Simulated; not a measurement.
**PbO2 monolayer (1T): phonons and vibrational spectra**

Aim: the phonons of PbO2 monolayer (1T) at a cell relaxed beforehand at this level. After the zone centre comes a 6×6×1 q mesh on a 12×12×1 k mesh.

Calculated with an electronic-structure code; DFT PBE, scalar-relativistic, plane waves, PAW.

## Step 1: Starting point

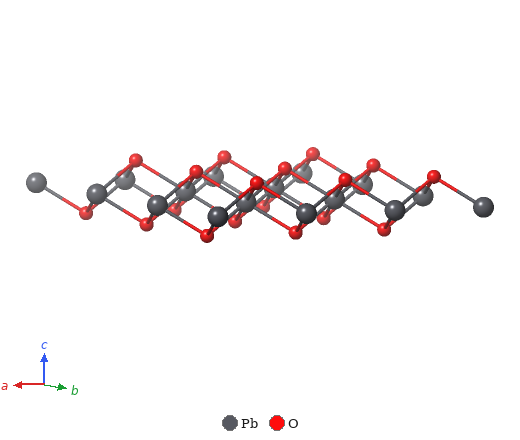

The cell as given, from a free direction (lead dark grey, oxygen red). 3×3×1 cells are drawn. Some periodic images of atoms are drawn too.

The cell holds 3 atoms: 1 Pb and 2 O. Cell: a = 3.414 Å, b = 3.414 Å, c = 28.308 Å, α = 90.0°, β = 90.0°, γ = 120.0°. Vacuum lies along c.

## Step 2: Linear response at the zone centre

The cell comes from relaxations at this level that are not shown. The zone centre comes first: it holds the modes that light can see, as far as symmetry allows. The response to a homogeneous field gives the Born charges and the dielectric tensor, and its change with displacement the Raman tensors.

The input, input.yaml:

```yaml
crystal:
  lattice:
    - [3.4140422025, 0.0, 0.0]
    - [-1.7070211013, 2.956647277, 0.0]
    - [0.0, 0.0, 28.308]
  atoms:
    - { symbol: Pb, position: [0.0, 0.0, 0.3532570298] }
    - { symbol: O, position: [0.3333333333, 0.6666666667, 0.3907564203] }
    - { symbol: O, position: [0.6666666667, 0.3333333333, 0.3157576393] }
  periodic: [true, true, false]
kpoints:
  mp_grid: { grid: [12, 12, 1] }
hamiltonian:
  xc: pbe
scf:
  occupations: { method: fixed }
output:
  eigenvalues: true
phonons:
  method: dfpt
  dielectric: true
  raman: true
```

On the command line:

```
$ dft run input.yaml --threads 4 --pin off --max-ram 14336MiB --backend cpu --events-out ev --progress --plain --runs-dir out
```

Numbers of over 12 decimals in the logs are rounded to 6 here.

Output:

```text
Warning: phonons.dielectric: true without phonons.rigid_motions: the static dielectric tensor ε⁰ will be withheld (ε∞, Z* and the rows of modes are given); for a crystal or a slab, whose only rigid motions are the translations, set phonons.rigid_motions: translations
Warning: crystal.symmetry: narrowed to the stabiliser of the run's FFT grids — unitary ops 12 → 6. A phonons.method: dfpt run fills in the rows of the dynamical matrix that it does not solve by its symmetry operations, which is exact only for operations that map its FFT grids onto themselves: filled in by any other, the frequencies could depend on the order in which like atoms are typed, or, by more than the grids' own error, on where the crystal sits among the grids' points. Excluded: 6 operations. The run can therefore solve more perturbations, solve them on more k-points, or both, and cost more. [rest of the remark cut]
Engine: dft, x86_64-unknown-linux-gnu
Pseudopotentials: kind: paw
Pseudopotential: Pb, paw, valence charge 14, recommended cutoff 420 eV (normal), Pb.paw
Pseudopotential: O, paw, valence charge 6, recommended cutoff 420 eV (normal), O.paw
Functional definition: PBE
  parameter kappa = 0.804
  parameter beta = 0.066725
  exchange = pbe_x(kappa = kappa, mu = beta*pi^2/3)
  correlation = pbe_c(beta = beta)
Crystal: 3 atoms, lattice volume = 285.744 Å³
Basis set: ecut = 420 eV, 5579 PW (Γ), exchange–correlation on 48×48×384 points (8 copies of the dense FFT grid, shifted against one another)
Bands: 17, of which v1, the nominal top of the filled ones, is band 13 counted from 1 (12 counted from 0)
Symmetry: 12 space group operations
k-points: 43 of 144 (irreducible under 2 space group operations, time reversal used)
Non-local potential: Pb, projectors of the file, l = 0: 2, l = 1: 2, l = 2: 2, l = 3: 2
Non-local potential: O, projectors of the file, l = 0: 2, l = 1: 2, l = 2: 1
PAW form: soft (Blöchl's): semilocal exchange-correlation on the pseudo side does not see the compensation charge
PAW one-centre angular grid: Pb, 590 points (default); XC on 64 Gauss nodes
PAW one-centre angular grid: O, 110 points (default); XC on 64 Gauss nodes
Initial density: superposition of atomic densities (neutral atoms: chi_scale 0, normalization atom), corrected by the library's trained network
Initial wavefunctions: pseudopotential atomic-orbital guess
Functional: x = pbe(κ = 0.804, μ = 0.219515), c = pbe(β = 0.066725)
SCF iter   1: F=—  HF=-13038.434851 eV  |F-HF|=—  |Δ(HF+E_count)|=         —  Δρ=1.30e-3  dr2=4.02e-3  ethr=1.77e-3  ⟨swp⟩=7.1  Hψ=4753  notcnv=0  defer=84
preconditioner: auto → none  [insulator: Δε(μ)=1.274 eV  Ē_g=16.242 eV  n_scr=16 (ndim 8)  ℏωp=11.2 eV  f_vac=0.818  ε∞_Penn≈1.5]
SCF iter   2: F=—  HF=-13038.436210 eV  |F-HF|=—  |Δ(HF+E_count)|=   1.36e-3  Δρ=8.44e-4  dr2=1.27e-3  ethr=1.55e-5  ⟨swp⟩=4.7  Hψ=2610  notcnv=0  defer=86
SCF iter   3: F=—  HF=-13038.436198 eV  |F-HF|=—  |Δ(HF+E_count)|=   1.15e-5  Δρ=3.38e-4  dr2=1.68e-4  ethr=4.87e-6  ⟨swp⟩=3.8  Hψ=1615  notcnv=0  defer=86
SCF iter   4: F=—  HF=-13038.436372 eV  |F-HF|=—  |Δ(HF+E_count)|=   1.74e-4  Δρ=1.14e-4  dr2=2.11e-5  ethr=6.48e-7  ⟨swp⟩=3.3  Hψ=1691  notcnv=0  defer=86
SCF iter   5: F=—  HF=-13038.436420 eV  |F-HF|=—  |Δ(HF+E_count)|=   4.83e-5  Δρ=2.15e-5  dr2=8.49e-7  ethr=8.10e-8  ⟨swp⟩=3.3  Hψ=1511  notcnv=0  defer=86
SCF iter   6: F=—  HF=-13038.436423 eV  |F-HF|=—  |Δ(HF+E_count)|=   2.44e-6  Δρ=1.64e-6  dr2=6.79e-9  ethr=3.26e-9  ⟨swp⟩=3.4  Hψ=1672  notcnv=0  defer=86
SCF iter   7: F=—  HF=-13038.436423 eV  |F-HF|=—  |Δ(HF+E_count)|=   1.76e-8  Δρ=4.31e-7  dr2=4.17e-10  ethr=2.61e-11  ⟨swp⟩=3.7  Hψ=1875  notcnv=0  defer=86
SCF iter   8: F=-13038.436423 eV  HF=-13038.436423 eV  |F-HF|=2.53e-10  |Δ(HF+E_count)|=  2.40e-10  Δρ=7.07e-8  dr2=6.69e-12  ethr=1.00e-12  ⟨swp⟩=27.5  Hψ=9281  notcnv=0
SCF 1 converged in 8 iterations: F = -13038.436423 eV  dr2 = 6.69e-12
  greatest PAW one-centre occupation: 0.987 electrons in one spin orbital (limit 2), on the Pb atom at site 0 (counted from 0), in its partial waves of l = 2
DFPT response loops at Γ: preconditioner auto → none (the input reference at scf.mixing.eps_inf says where Resta's filter doesn't serve); β = 0.50; Broyden in place of MSR1
── the response to a field inside a basis, on 16×16×2 k-points: an SCF that follows is theirs, and a resumed run solves both again ──
Bands: 14, of which v1, the nominal top of the filled ones, is band 13 counted from 1 (12 counted from 0)
k-points: 136 of 512 (irreducible under 2 space group operations, time reversal used)
Initial density: handed on by an earlier stage of this run
Initial wavefunctions: pseudopotential atomic-orbital guess (no wavefunctions were taken with the density)
Eigensolver: Dense (136 Hₖ)
SCF iter   1: F=—  HF=-13038.433618 eV  |F-HF|=—  |Δ(HF+E_count)|=         —  Δρ=1.51e-4  dr2=1.33e-5  ethr=1.00e-1
preconditioner: auto → none  [insulator: Δε(μ)=1.319 eV  Ē_g=12.201 eV  n_scr=16 (ndim 8)  ℏωp=11.2 eV  f_vac=0.817  ε∞_Penn≈1.8]
SCF iter   2: F=—  HF=-13038.433620 eV  |F-HF|=—  |Δ(HF+E_count)|=   2.16e-6  Δρ=6.47e-5  dr2=5.52e-6  ethr=5.12e-8
SCF iter   3: F=—  HF=-13038.433621 eV  |F-HF|=—  |Δ(HF+E_count)|=   8.26e-7  Δρ=3.85e-5  dr2=1.39e-6  ethr=2.12e-8
SCF iter   4: F=—  HF=-13038.433621 eV  |F-HF|=—  |Δ(HF+E_count)|=   8.67e-8  Δρ=4.04e-6  dr2=1.63e-8  ethr=5.35e-9
SCF iter   5: F=—  HF=-13038.433621 eV  |F-HF|=—  |Δ(HF+E_count)|=   8.51e-9  Δρ=1.21e-6  dr2=1.38e-9  ethr=6.25e-11
SCF iter   6: F=-13038.433621 eV  HF=-13038.433621 eV  |F-HF|=2.36e-11  |Δ(HF+E_count)|=  9.15e-10  Δρ=5.60e-8  dr2=9.88e-12  ethr=5.31e-12
SCF 1 converged in 6 iterations: F = -13038.433621 eV  dr2 = 9.88e-12
DFPT response loops at Γ: mixed as the last ones told, above
DFPT response loops at Γ: mixed as the last ones told, above
SCF converged after 8 iterations
Free energy (F): -13038.436423 eV
Harris-Foulkes:  -13038.436423 eV  (|F-HF|=2.53e-10)
Internal energy: -13038.436423 eV  (E = F + TS)
E sigma→0 (E₀):  -13038.436423 eV
Fermi energy:    -8.086352 eV
--- Per-component energies (eV) ---
  E_band       = -449.316664
  E_kinetic    = 637.310872
  E_local      = -38429.115902  (includes V_loc(G=0)·N_el)
  E_nonlocal   = 451.102218
  E_hartree    = 18814.071596
  E_xc         = -363.143988
  E_vxc        = -314.659895  (∫ρ·V_xc dr)
  E_paw        = -10731.701481  (= ΣΔE_a)
  E_vpaw       = -422.101877  (= ΣTr[D̂ρ^β])
  E_aug_tail   = 0.004715  (compensation charges beyond the density's cutoff)
  E_ewald      = 16583.035548
  E_smearing   = -0.000000  (= −TS)
  E_closure    = -0.000000  (closes the sum)
  Σ components = -13038.436423   (vs F -13038.436423, Δ=0.00e0)
--- Band table (eV; the first three rows and the last of 43) ---
  k-point 0: bands = [... 9 lower, -9.2390, -8.6138, -8.4290, -8.4290, -6.8044, -2.9154, -0.3102, -0.1800]
  k-point 1: bands = [... 9 lower, -9.3399, -8.7321, -8.4193, -8.4132, -6.5607, -2.6834, -0.2387, -0.0571]
  k-point 2: bands = [... 9 lower, -9.6048, -8.9269, -8.3838, -8.3748, -6.0087, -2.1378, -0.1018, 0.3111]
  k-point 42: bands = [... 9 lower, -10.7147, -9.7165, -8.3604, -8.0882, -4.5542, 0.0930, 0.1724, 2.2669]
--- Phonons (Γ-DFPT): 6 representative perturbations + reference, on 43 of 144 k-points (Σ response iterations 29) ---
  ASR residual: 1.192e-4 → 0.000e0 eV/Å²; symmetrization residual: 1.810e-5 eV/Å²
  The last average, over the group as it would stand without the narrowing to the FFT grids, took up to 3.781e-7 eV/Å² of the zone centre's force constants
  ASR residual per site (eV/Å²): 1.09e-4 1.19e-4 1.19e-4
  Γ frequencies (cm⁻¹): 0.00 0.00 0.00 305.27 305.27 340.44 340.44 405.23 413.73
  ε∞ (high-frequency dielectric tensor):
        1.932260     0.000000     0.000000
        0.000000     1.932260     0.000000
        0.000000     0.000000     1.112232
  α∞ (the layer's polarisability for a field applied outside it; Å, Gaussian; ε∞ is over the cell's 28.308 Å):
        2.100082     0.000000     0.000000
        0.000000     2.100082     0.000000
        0.000000     0.000000     0.252823
  ε⁰ (static dielectric tensor): not given — the deck does not say what the cell's rigid motions are, and on a molecule in a box or a wire the rigid rotations would enter the sum over the modes at Γ. For a crystal or a slab, whose only rigid motions are the translations, set phonons.rigid_motions: translations.
  Born effective charges Z* (e; rows j = field, columns β = displacement):
    site 0:
         4.89092    0.00000    0.00000
         0.00000    4.89092    0.00000
         0.00000    0.00000    0.57183
    site 1:
        -2.44546   -0.00000   -0.00000
        -0.00000   -2.44546   -0.00000
        -0.00000   -0.00000   -0.28591
    site 2:
        -2.44546   -0.00000   -0.00000
        -0.00000   -2.44546   -0.00000
        -0.00000   -0.00000   -0.28591
  Z* charge neutrality: 2.944e-3 e pre-enforcement
  solved inside a basis spanned on kpoints, on 16×16×2 k-points: ε∞ is read to err by 4.4e-3, Z* by 1.7e-2 e (field_mesh: kpoints solves on kpoints); Z* is corrected for what the basis lacks
  Raman tensors (in the event stream and the table raman_tensors.tsv): an entry may err by 1.1e-2 Å², one of the second-order susceptibility by 2.0e-20 pm/V (basis, points and sum rule); their sum over the sites missed zero by 1.776e-15 Å² ahead of its enforcement
  optical modes at Γ without the LO–TO term, one row a degenerate level:
      ω (cm⁻¹)  modes    IR ((D/Å)²/amu)  static Raman (Å⁴/amu)  depolarisation
        305.27      2            39.8216                 0.0000               —
        340.44      2             0.0000                56.3945           0.750
        405.23      1             0.0000               184.2661           0.101
        413.73      1             0.2722                 0.0000               —
```

Run time: 4 min. Hardware: 4 threads of Intel Xeon Platinum 8375C at 2.90GHz (Ice Lake), shared host; peak memory 2.4 GiB; 16 min of CPU time.

In the SCF lines HF is the Harris–Foulkes energy and dr2 the Hartree energy of the density residual, in eV; the loop may stop once dr2 is under the threshold and the program's other checks hold. Hψ counts applications of the Hamiltonian.

Numbers from this step:

```yaml
gap_on_the_k_mesh: 1.282 eV
sum_rule_residual_before_enforcement: 1.19e-4 eV/Å²
miss_of_the_charge_sum_rule: 0.002944 e
estimated_error_of_the_dielectric_tensor: 0.004380
estimated_error_of_the_born_charges: 0.01658 e
point_group: -3m
area_per_atom: 3.365 Å²
highest_optical_mode_at_the_zone_centre_no_lo_to_term: 413.7 cm⁻¹
lowest_optical_zone_centre_mode: 305.3 cm⁻¹
largest_born_charge_third_of_the_trace: 3.451 e
```

Without the LO-TO term. Patterns of degenerate modes are one choice out of their space. Modes at Γ, with each element's share of the kinetic energy:

```csv
mode,frequency (cm⁻¹),symmetry,Pb %,O %
1,0.0,acoustic,87,13
2,0.0,acoustic,87,13
3,0.0,acoustic,87,13
4,305.3,Eu,13,87
5,305.3,Eu,13,87
6,340.4,Eg,0,100
7,340.4,Eg,0,100
8,405.2,A1g,0,100
9,413.7,A2u,13,87
```

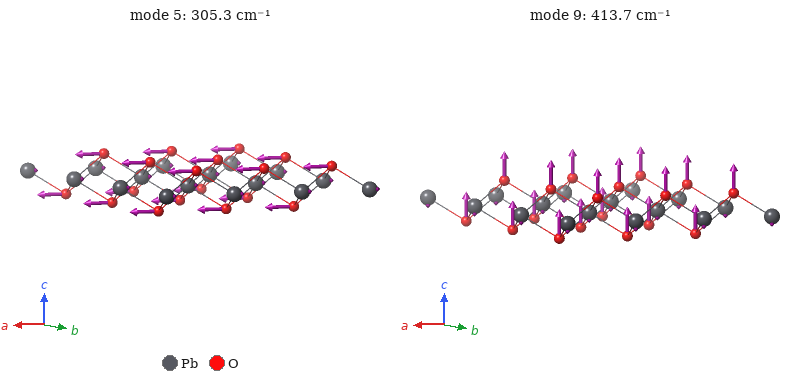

Displacement patterns of modes 5 and 9 at Γ; arrows are exaggerated. 3×3×1 cells are drawn. Some periodic images of atoms are drawn too.

High-frequency dielectric tensor, averaged over the cell of height 28.3 Å or as lengthened by the program, vacuum included. Tensor:

|  | x | y | z |
| --- | --- | --- | --- |
| x | 1.932 | 0 | 0 |
| y | 0 | 1.932 | 0 |
| z | 0 | 0 | 1.112 |

Born charge (rows field, columns displacement) (e), principal values of the symmetric part by kind of site:

```
atom  atoms with these values    low  middle   high   mean
 Pb1                        1   0.57    4.89   4.89   3.45
  O2                        2  -2.45   -2.45  -0.29  -1.73
```

In full for Pb1:

```
4.89 0.00 0.00
0.00 4.89 0.00
0.00 0.00 0.57
```

Transverse modes. Lines of the infrared spectrum (strongest = 100):

```csv
position (cm⁻¹),label,relative intensity
305,Eu,100
340,Eg,0.0
405,A1g,0.0
414,A2u,0.7
```

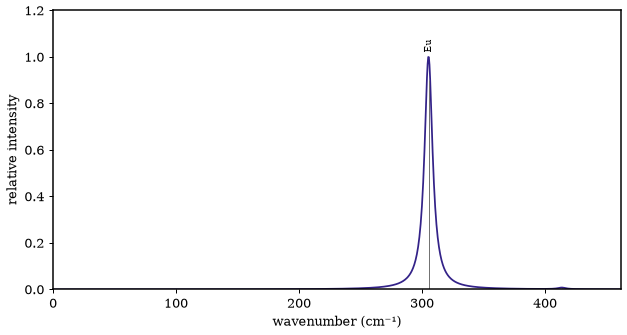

The infrared spectrum, broadened with Lorentzians of width 8 cm⁻¹; bars mark the lines.

Activity x (w_L - w)^4 (n + 1)/w, 532 nm, 300 K; the tensors are static ones, while 532 nm light lies above the computed direct gap, where resonance would change the heights. Lines of the Raman spectrum (strongest = 100):

```
position (cm⁻¹)  label  relative intensity
            305     Eu                 0.0
            340     Eg                  39
            405    A1g                 100
            414    A2u                 0.0
```

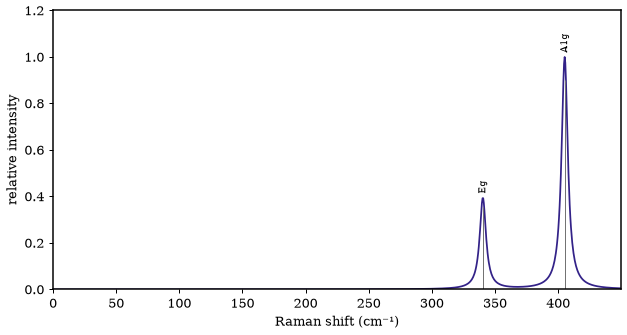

The Raman spectrum, broadened with Lorentzians of width 6 cm⁻¹; bars mark the lines.

Before it was imposed, the acoustic sum rule was missed by 1.2e-4 eV/Å² and the charge sum rule by 0.0029 e. Small misses are needed for a sound result but don't prove that mesh and cutoff are converged. The lowest optical mode is real, 305 cm⁻¹.

(Continued in part 2 of 2.)

[Logs are printed without paths, hosts, clocks, repeated set-up lines and the standing remarks that a program may print on its own settings, such as how far it seeks lower states.]

[Hosts, paths, dates, database ids (printed as entryN), source tags and the programs' standing remarks are cut or masked in the printed files.]
